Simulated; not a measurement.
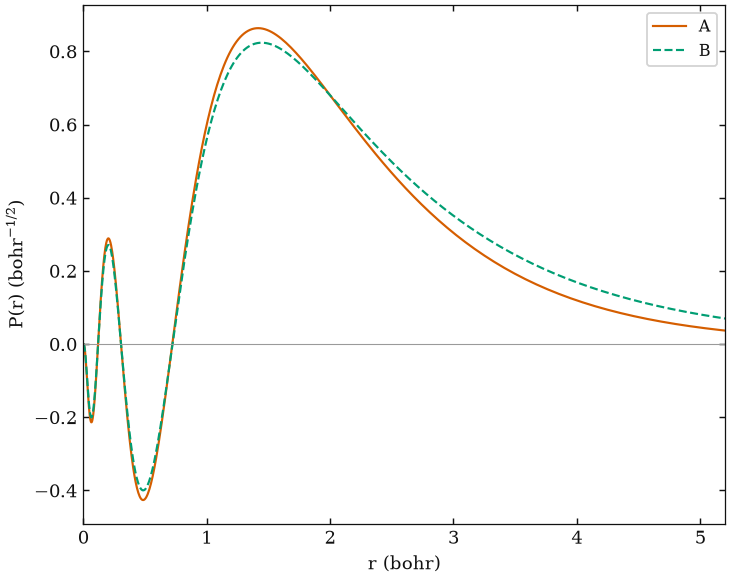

Two charge states of roentgenium were computed: Rg in [Rn] 5f14 6d10 7s1; Rg⁺ in [Xe] 4f14 5d10 5f14 6s2 6p5 6d10 7s1. Method: scalar-relativistic Kohn-Sham, PBEsol, spin-unpolarised, spherical densities, finite nucleus; computed with the in-house radial solver.

The plot shows P(r) = r R(r) of the 6d orbital in both runs (large components where relativistic).

### Assign A and B.

A is Rg⁺ in [Xe] 4f14 5d10 5f14 6s2 6p5 6d10 7s1 (⟨r⟩ = 1.73 bohr, eigenvalue −17.1 eV); B is Rg in [Rn] 5f14 6d10 7s1 (⟨r⟩ = 1.86 bohr, eigenvalue −6.40 eV). Fewer electrons screen less, so the orbital shrinks.

Run times: of two timed runs behind this, the shorter took 0.18 s of wall time and the longer 0.21 s, on one thread (processor not recorded).
